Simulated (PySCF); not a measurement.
Frequency calculation of SnH4

System: SnH4.
Method: RKS PBE0-D4/def2-TZVP, density fitting (PySCF 2.14.0).

The geometry comes from this level: PBE0-D4/def2-TZVP.

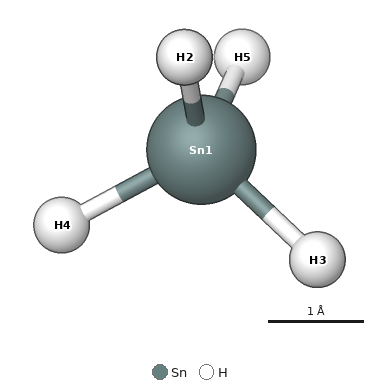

**Figure 1.** The structure (ball-and-stick view, seen at a tilt; atoms are numbered from 1 in the order of the input). Sticks mark near contacts. Bond lengths as drawn: H–Sn 1.70 Å.

### Input file
```python
import json, numpy as np
from pyscf import gto, scf, dft, mp, cc
EV, BOHR = 27.211386245988, 0.529177210903
mol = gto.M(atom="""
Sn -1.368754 -1.265355 0.024464
H 0.214846 -1.307574 0.650996
H -1.562370 -2.517263 -1.114689
H -2.487029 -1.473576 1.292741
H -1.640514 0.236966 -0.731215
""", basis="def2-tzvp", ecp={"Sn": "def2-svp"}, charge=0, spin=0, max_memory=8670, verbose=0)
def mean_field(mol, dm=None):
    mf = dft.RKS(mol, xc="pbe0").density_fit()
    mf.conv_tol = 1e-9; mf.grids.level = 4
    mf.kernel(dm0=dm)
    if not mf.converged: mf = mf.newton().run(mf.mo_coeff, mf.mo_occ)
    assert mf.converged
    return mf
def d4(mol):
    from pyscf.dispersion.dftd4 import DFTD4Dispersion
    real = gto.M(atom=[(mol.atom_pure_symbol(i), mol.atom_coord(i)) for i in range(5)], unit='B', charge=mol.charge, spin=None, basis='def2-svp', verbose=0)
    r = DFTD4Dispersion(real, xc="pbe0", atm=True).get_dispersion(grad=True); return r["energy"], r["gradient"]
def energy_and_gradient(mol, dm=None):
    mf = mean_field(mol, dm); e, g = d4(mol)
    return mf, (mf.e_tot + e) * EV, (mf.nuc_grad_method().kernel()[:5] + g) * EV / BOHR
out = {}
from pyscf.hessian import thermo
mf = mean_field(mol); n = mol.natm; h = mf.Hessian().kernel(); x0 = mol.atom_coords()
for i in range(n):
    for a in range(3):
        g = []
        for s in (1, -1):
            x = x0.copy(); x[i, a] += s * 0.005; g.append(d4(mol.set_geom_(x, unit='B', inplace=False))[1])
        h[i, :, a, :] += (g[0] - g[1]) / 0.01
for i in range(n): h[i, i] -= h[i].sum(0)  # translational sum rule: the analytic Hessian lacks the grid's response
w = thermo.harmonic_analysis(mol, h, imaginary_freq=False)['freq_wavenumber']; r = w[w > 0] * 1.239842e-4; T = [298.15, 498.15, 698.15, 898.15]
print("Vibrations: " + " ".join(f"{a:.2f}" for a in w) + f" cm⁻¹, zero-point energy {r.sum() / 2:.6f} eV")
A = [r.sum() / 2 + 8.617333e-5 * t * np.log(1 - np.exp(-r / 8.617333e-5 / t)).sum() for t in T]
out.update(energy=(mf.e_tot + d4(mol)[0]) * EV, converged=True, hessian=(h.transpose(0, 2, 1, 3).reshape(3 * n, -1) * EV / BOHR**2).round(5).tolist(), temperatures=T, free_energy=A)
out['s2'] = mf.spin_square()[0]; out['nelec'] = mol.nelec
print(f"Total energy {out['energy']:.6f} eV, <S^2> {out['s2']:.4f}")
json.dump(out, open("out.json", "w"), default=float)
```

Launched with:
```bash
OMP_NUM_THREADS=4 python run.py
```

### Log
```
Vibrations: 685.60 685.64 685.69 755.16 755.16 1960.12 1961.06 1961.31 1961.63 cm⁻¹, zero-point energy 0.707416 eV
Total energy -5895.790453 eV, <S^2> 0.0000
```

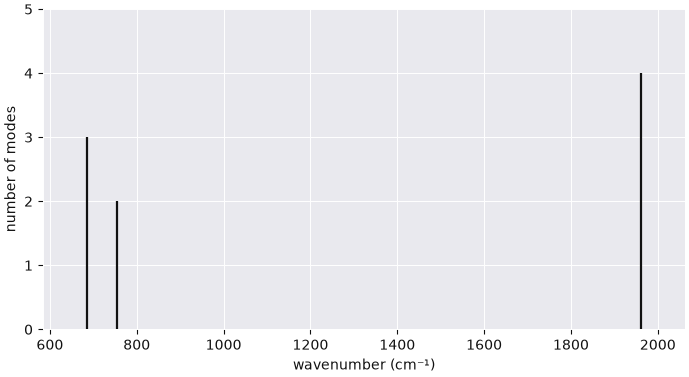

**Figure 2.** Harmonic vibrational wavenumbers from the force constants; neighbouring modes closer than 6 cm⁻¹ are counted in one stick. 9 modes from 686 to 1962 cm⁻¹, none imaginary.

### Results in brief

```tsv
quantity	value
outcome	converged
total energy	−5895.7905 eV
hardware	4 threads of Arm Neoverse V2, 23 GiB of memory available, shared host
wall time	18 s (CPU time 62 s)
peak memory	1 GiB
```
